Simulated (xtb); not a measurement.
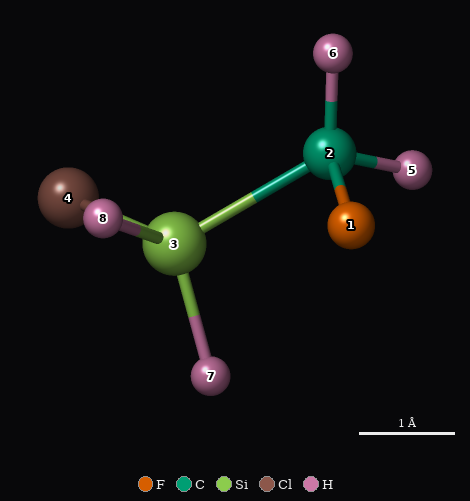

*The starting structure (ball-and-stick view, seen at an oblique angle; atoms are numbered from 1 in the order of the input).*

Bond lengths as drawn: Cl–Si 2.01 Å, C–F 1.42 Å, C–H 1.10 Å, C–Si 1.90 Å and H–Si 1.45 Å.

## Geometry relaxation of CH4ClFSi (part 1 of 3)

The run: geometry relaxation of CH4ClFSi, SMILES FC[SiH2]Cl. Method and program: GFN1-xTB, GBSA solvent thf (xtb 6.7.1).

The geometry was optimised with GFN1-xTB.

Log:
```
* xtb version 6.7.1
   ID    Z sym.   atoms
    1    9 F      1
    2    6 C      2
    3   14 Si     3
    4   17 Cl     4
    5    1 H      5-8

           -------------------------------------------------
          |                Calculation Setup                |
           -------------------------------------------------

          program call               : xtb mol.xyz -o --gbsa thf -I detailed.inp --gfn 1
          coordinate file            : mol.xyz
          omp threads                :                     1

           -------------------------------------------------
          |                 G F N 1 - x T B                 |
           -------------------------------------------------

      * Hamiltonian:
        H0-scaling (s, p, d)           1.850000    2.250000    2.000000
        zeta-weighting                 0.000000
      * Dispersion:
        s8                             2.400000
        a1                             0.630000
        a2                             5.000000
        s9                             0.000000
      * Repulsion:
        kExp                           1.500000
        rExp                           1.000000
      * Coulomb:
        alpha                          2.000000
        third order                    atomic
        anisotropic                    false
      * Halogen bond correction:
        rad-scale                      1.300000
        damping                        0.440000

      * Solvation model:               GBSA
        Solvent                        thf
        Parameter file                 internal GFN1-xTB/GBSA
        Dielectric constant                1.0000E+01
        Reference state                gsolv [1 M gas/solution]
        Free energy shift                  2.8487E-03 Eh       1.7876E+00 kcal/mol
        Temperature                        2.9815E+02 K
        Density                            8.8300E-01 kg/L
        Solvent mass                       7.2106E+01 g/mol
        Interaction kernel             Still
        Born radius scaling (c1)           1.6158E+00
        Born radii integrator          GBOBC
        Born offset                        0.0000E+00 a0       0.0000E+00 AA
        H-bond correction              true
        Ion screening                  false
        Surface tension                    1.0000E-05 Eh       1.5569E+01 dyn/cm
        Grid points                               974 per atom

          ...................................................
          :                      SETUP                      :
          :.................................................:
          :  # basis functions                  36          :
          :  # atomic orbitals                  34          :
          :  # shells                           18          :
          :  # electrons                        26          :
          :  # halogen bonds                     0          :
          :  max. iterations                   250          :
          :  Hamiltonian                  GFN1-xTB          :
          :  restarted?                      false          :
          :  GBSA solvation                   true          :
          :  PC potential                    false          :
          :  electronic temp.          300.0000000     K    :
          :  accuracy                    1.0000000          :
          :  -> integral cutoff          0.2500000E+02      :
          :  -> integral neglect         0.1000000E-07      :
          :  -> SCF convergence          0.1000000E-05 Eh   :
          :  -> wf. convergence          0.2000000E-04 e    :
          :  Broyden damping             0.4000000          :
          :  net charge                          0          :
          :  unpaired electrons                  0          :
          ...................................................

 iter      E             dE          RMSdq      gap      omega  full diag
   1    -15.6616927 -0.156617E+02  0.636E+00    6.80       0.0  T
   2    -15.6744317 -0.127390E-01  0.380E+00    7.05       1.0  T
   3    -15.6750759 -0.644214E-03  0.476E-01    6.99       1.0  T
   4    -15.6755403 -0.464370E-03  0.131E-01    7.05       1.0  T
   5    -15.6755903 -0.500252E-04  0.431E-02    7.02       1.0  T
   6    -15.6755933 -0.300930E-05  0.385E-03    7.03       9.2  T
   7    -15.6755934 -0.624963E-07  0.941E-04    7.03      37.6  T
   8    -15.6755934 -0.312039E-08  0.534E-04    7.03      66.2  T
   9    -15.6755934 -0.132116E-08  0.637E-05    7.03     555.3  T
  10    -15.6755934 -0.148681E-10  0.157E-05    7.03    2250.7  T

   *** convergence criteria satisfied after 10 iterations ***

         #    Occupation            Energy/Eh            Energy/eV
      -------------------------------------------------------------
         1        2.0000           -0.9251661             -25.1750
       ...           ...                  ...                  ...
         7        2.0000           -0.5417999             -14.7431
         8        2.0000           -0.5006126             -13.6224
         9        2.0000           -0.4965919             -13.5130
        10        2.0000           -0.4874060             -13.2630
        11        2.0000           -0.4873259             -13.2608
        12        2.0000           -0.4589923             -12.4898
        13        2.0000           -0.4394008             -11.9567 (HOMO)
        14                         -0.1811309              -4.9288 (LUMO)
        15                         -0.1632767              -4.4430
        16                         -0.1463103              -3.9813
        17                         -0.1175945              -3.1999
        18                         -0.0837756              -2.2797
       ...                                ...                  ...
        34                          1.4519394              39.5093
      -------------------------------------------------------------
                  HL-Gap            0.2582700 Eh            7.0279 eV
             Fermi-level           -0.3102658 Eh           -8.4428 eV

 SCC (total)                   0 d,  0 h,  0 min,  0.020 sec
 SCC setup                      ...        0 min,  0.001 sec (  4.812%)
 Dispersion                     ...        0 min,  0.000 sec (  0.352%)
 classical contributions        ...        0 min,  0.000 sec (  0.167%)
 integral evaluation            ...        0 min,  0.005 sec ( 24.137%)
 iterations                     ...        0 min,  0.005 sec ( 27.430%)
 molecular gradient             ...        0 min,  0.008 sec ( 40.696%)
 printout                       ...        0 min,  0.000 sec (  2.175%)

         :::::::::::::::::::::::::::::::::::::::::::::::::::::
         ::                     SUMMARY                     ::
         :::::::::::::::::::::::::::::::::::::::::::::::::::::
         :: total energy             -15.596616140403 Eh    ::
         :: total w/o Gsasa/hb       -15.593124223531 Eh    ::
         :: gradient norm              0.004711161619 Eh/a0 ::
         :: HOMO-LUMO gap              7.027883623304 eV    ::
         ::.................................................::
         :: SCC energy               -15.675593371821 Eh    ::
         :: -> electrostatic           0.019660215567 Eh    ::
         :: -> Gsolv                  -0.006015819930 Eh    ::
         ::    -> Gelec               -0.002523903058 Eh    ::
         ::    -> Gsasa               -0.006086483991 Eh    ::
         ::    -> Ghb                 -0.000254141790 Eh    ::
         ::    -> Gshift               0.002848708909 Eh    ::
         :: repulsion energy           0.081386873266 Eh    ::
         :: dispersion energy         -0.002409641848 Eh    ::
         :: halogen bond corr.         0.000000000000 Eh    ::
         :: add. restraining           0.000000000000 Eh    ::
         :: total charge              -0.000000000000 e     ::
         :::::::::::::::::::::::::::::::::::::::::::::::::::::

      -----------------------------------------------------------
     |                   =====================                   |
     |                        A N C O P T                        |
     |                   =====================                   |
     |               Approximate Normal Coordinate               |
     |                Rational Function Optimizer                |
      -----------------------------------------------------------
      -----------------------------------------------------------
     |                   =====================                   |
     |                        A N C O P T                        |
     |                   =====================                   |
     |               Approximate Normal Coordinate               |
     |                Rational Function Optimizer                |
      -----------------------------------------------------------

          ...................................................
          :                      SETUP                      :
          :.................................................:
          :   optimization level            normal          :
          :   max. optcycles                   200          :
          :   ANC micro-cycles                  20          :
          :   degrees of freedom                18          :
          :.................................................:
          :   RF solver                   davidson          :
          :   write xtbopt.log                true          :
          :   linear?                        false          :
          :   energy convergence         0.5000000E-05 Eh   :
          :   grad. convergence          0.1000000E-02 Eh/α :
          :   maxmium RF displ.          1.0000000          :
          :   Hlow (freq-cutoff)         0.1000000E-01      :
          :   Hmax (freq-cutoff)         5.0000000          :
          :   S6 in model hess.         20.0000000          :
          ...................................................

generating ANC from exact Hessian ...
Using Lindh-Hessian (1995)
 Shifting diagonal of input Hessian by    5.0788778830569096E-003
 Lowest  eigenvalues of input Hessian
    0.000000    0.000000    0.000000    0.000000    0.000000    0.000000
    0.010000    0.012111    0.017665    0.020044    0.023465    0.032269
    0.050113    0.074480    0.120976    0.123471    0.134928    0.230725
 Highest eigenvalues
    0.464975    0.542852    0.642313    0.928344    1.047621    1.265066

........................................................................
.............................. CYCLE    1 ..............................
........................................................................

 iter      E             dE          RMSdq      gap      omega  full diag
   1    -15.6755934 -0.156756E+02  0.220E-06    7.03       0.0  T
   2    -15.6755934 -0.230926E-13  0.877E-07    7.03   40311.5  T
   3    -15.6755934  0.000000E+00  0.468E-07    7.03   75600.0  T
     SCC iter.                  ...        0 min,  0.002 sec
     gradient                   ...        0 min,  0.008 sec
 * total energy  :   -15.5966161 Eh     change       -0.1064038E-11 Eh
   gradient norm :     0.0047113 Eh/α   predicted     0.0000000E+00 (-100.00%)
   displ. norm   :     0.0199592 α      lambda       -0.4128206E-04
   maximum displ.:     0.0130955 α      in ANC's #8, #5, #6, ...

........................................................................
.............................. CYCLE    2 ..............................
........................................................................

 iter      E             dE          RMSdq      gap      omega  full diag
   1    -15.6755617 -0.156756E+02  0.119E-02    7.04       0.0  T
   2    -15.6755628 -0.105235E-05  0.415E-03    7.04       8.5  T
   3    -15.6755629 -0.667672E-07  0.181E-03    7.04      19.5  T
   4    -15.6755629 -0.143028E-08  0.647E-04    7.04      54.7  T
   5    -15.6755629 -0.125908E-09  0.672E-05    7.04     526.3  T
   6    -15.6755629 -0.161293E-10  0.228E-05    7.04    1553.6  T
     SCC iter.                  ...        0 min,  0.003 sec
     gradient                   ...        0 min,  0.008 sec
 * total energy  :   -15.5966481 Eh     change       -0.3195676E-04 Eh
   gradient norm :     0.0024229 Eh/α   predicted    -0.2065046E-04 ( -35.38%)
   displ. norm   :     0.0506399 α      lambda       -0.5597142E-04
   maximum displ.:     0.0345520 α      in ANC's #2, #8, #9, ...

........................................................................
.............................. CYCLE    3 ..............................
........................................................................

 iter      E             dE          RMSdq      gap      omega  full diag
   1    -15.6754313 -0.156754E+02  0.258E-02    7.05       0.0  T
   2    -15.6754361 -0.486389E-05  0.960E-03    7.04       3.7  T
   3    -15.6754365 -0.399124E-06  0.308E-03    7.04      11.5  T
   4    -15.6754365 -0.387388E-08  0.142E-03    7.04      24.9  T
   5    -15.6754365 -0.602803E-09  0.245E-04    7.04     144.2  T
   6    -15.6754365 -0.128829E-09  0.750E-05    7.04     471.1  T
   7    -15.6754365 -0.513545E-11  0.829E-07    7.04   42630.0  T
     SCC iter.                  ...        0 min,  0.003 sec
     gradient                   ...        0 min,  0.008 sec
 * total energy  :   -15.5966783 Eh     change       -0.3021352E-04 Eh
   gradient norm :     0.0024061 Eh/α   predicted    -0.2805664E-04 (  -7.14%)
   displ. norm   :     0.0193448 α      lambda       -0.1066885E-04
   maximum displ.:     0.0119207 α      in ANC's #5, #8, #2, ...

........................................................................
.............................. CYCLE    4 ..............................
........................................................................

 iter      E             dE          RMSdq      gap      omega  full diag
   1    -15.6754582 -0.156755E+02  0.962E-03    7.04       0.0  T
   2    -15.6754586 -0.375562E-06  0.356E-03    7.04       9.9  T
   3    -15.6754586 -0.277657E-07  0.105E-03    7.04      33.5  T
   4    -15.6754586 -0.329431E-09  0.257E-04    7.04     137.3  T
   5    -15.6754586 -0.121078E-09  0.603E-05    7.04     586.7  T
   6    -15.6754586 -0.311573E-11  0.294E-05    7.04    1202.0  T
     SCC iter.                  ...        0 min,  0.003 sec
     gradient                   ...        0 min,  0.008 sec
 * total energy  :   -15.5966868 Eh     change       -0.8505694E-05 Eh
   gradient norm :     0.0024621 Eh/α   predicted    -0.5335831E-05 ( -37.27%)
   displ. norm   :     0.0468708 α      lambda       -0.2307347E-04
   maximum displ.:     0.0300444 α      in ANC's #8, #2, #5, ...

........................................................................
.............................. CYCLE    5 ..............................
........................................................................

 iter      E             dE          RMSdq      gap      omega  full diag
   1    -15.6754257 -0.156754E+02  0.226E-02    7.04       0.0  T
   2    -15.6754273 -0.160453E-05  0.980E-03    7.03       3.6  T
   3    -15.6754274 -0.129736E-06  0.260E-03    7.03      13.6  T
   4    -15.6754274 -0.181493E-08  0.730E-04    7.03      48.5  T
   5    -15.6754274 -0.634332E-09  0.229E-04    7.03     154.4  T
   6    -15.6754274 -0.584439E-10  0.904E-05    7.03     391.2  T
   7    -15.6754274 -0.677680E-11  0.263E-06    7.03   13464.5  T
     SCC iter.                  ...        0 min,  0.003 sec
     gradient                   ...        0 min,  0.008 sec
 * total energy  :   -15.5967022 Eh     change       -0.1541474E-04 Eh
   gradient norm :     0.0016935 Eh/α   predicted    -0.1156228E-04 ( -24.99%)
   displ. norm   :     0.0436555 α      lambda       -0.8588175E-05
   maximum displ.:     0.0286584 α      in ANC's #2, #8, #5, ...

........................................................................
.............................. CYCLE    6 ..............................
........................................................................

 iter      E             dE          RMSdq      gap      omega  full diag
   1    -15.6754629 -0.156755E+02  0.182E-02    7.02       0.0  T
   2    -15.6754636 -0.668939E-06  0.886E-03    7.02       4.0  T
   3    -15.6754637 -0.636707E-07  0.209E-03    7.02      16.9  T
   4    -15.6754637 -0.213621E-08  0.667E-04    7.02      53.0  T
   5    -15.6754637 -0.474275E-09  0.224E-04    7.02     157.5  T
   6    -15.6754637 -0.474092E-10  0.614E-05    7.02     576.1  T
   7    -15.6754637 -0.741274E-11  0.143E-06    7.02   24686.3  T
     SCC iter.                  ...        0 min,  0.004 sec
     gradient                   ...        0 min,  0.008 sec
 * total energy  :   -15.5967079 Eh     change       -0.5710535E-05 Eh
   gradient norm :     0.0004493 Eh/α   predicted    -0.4299232E-05 ( -24.71%)
   displ. norm   :     0.0045650 α      lambda       -0.6018087E-06
   maximum displ.:     0.0027050 α      in ANC's #5, #6, #8, ...

........................................................................
.............................. CYCLE    7 ..............................
........................................................................
```

Time and hardware: the xtb run behind this (8 atoms in its input) took 0.31 s (wall time) on one thread of AMD EPYC (Zen 3). The command was `xtb mol.xyz -o --gbsa thf -I detailed.inp --gfn 1 | tee run.log`. The host was shared, so the time is rough.
